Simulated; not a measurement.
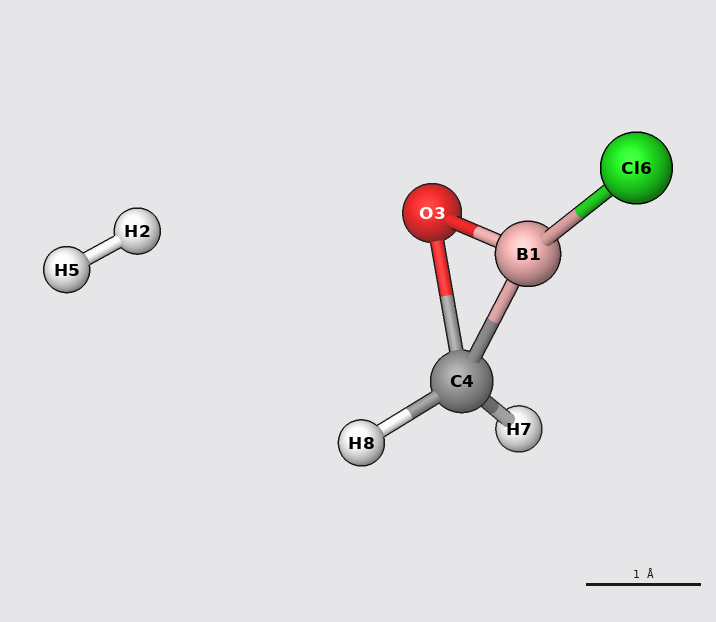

Numbered structure. The computed structure is the end point of a PBE0-D4/def2-TZVP optimisation.

Q: Which bond is the longest?

A: B1–Cl6, 1.715 Å.

Q: What is the dihedral angle Cl6–B1–O3–C4?

A: 180° in size, that is anti.

The PBE0-D4/def2-TZVP run behind this (8 atoms in its input) took 2 min on 2 threads of Arm Neoverse V2. The host was shared, so the time is rough. The program was a development build.
